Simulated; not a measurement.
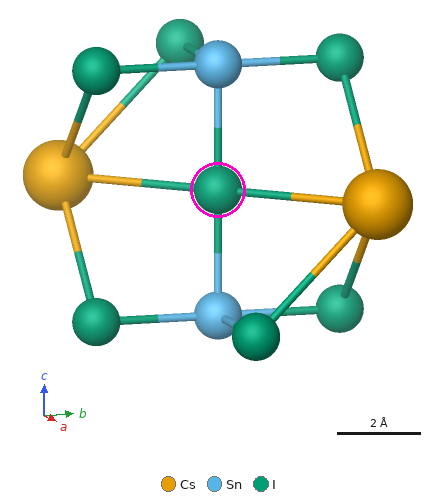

Perfect CsSnI$_{3}$. The picture is a ball-and-stick view of the atoms within 6.0 Å of one point, in a slice 5.0 Å thick across the line of sight, seen slightly off an axis.

All numbers below come from an electronic-structure code, DFT, PBEsol, PAW, plane waves. Settings: plane-wave cutoff 420 eV; k-point mesh 1 × 1 × 1; mesh shifted by (0.25, 0.25, 0.25); collinear spin. Fermi-Dirac smearing of 0.01 eV. The axes drawn are those of the host's conventional cell.

An iodine atom is replaced by tin at the ringed place, in charge state 0. The supercell has 40 sites, and the atoms are relaxed at the host's cell.

Predict the relaxed surroundings of the defect.

In the host the I atom has 2 Sn at 3.08 Å; the Sn atom ends with 2 Sn at 3.00 to 3.02 Å, 2 I at 3.07 to 3.58 Å. Of the host's atoms, an iodine atom moves furthest from its site, by 1.53 Å. The Sn atom itself moves about 0.31 Å from where it was put, the exact value depending on how a shift of the host is counted. The cell's net moment is 1.00 μB.

The relaxed defect, seen from the same direction:

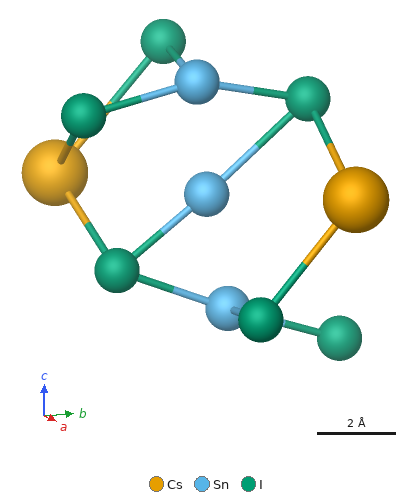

Time and hardware: the PBEsol relaxation behind this (40 atoms in its input) took 35 s (wall time) on one NVIDIA GB200 GPU, with 8 threads of Arm Neoverse V2. The machine was shared, so the time is rough. The program was a development build.
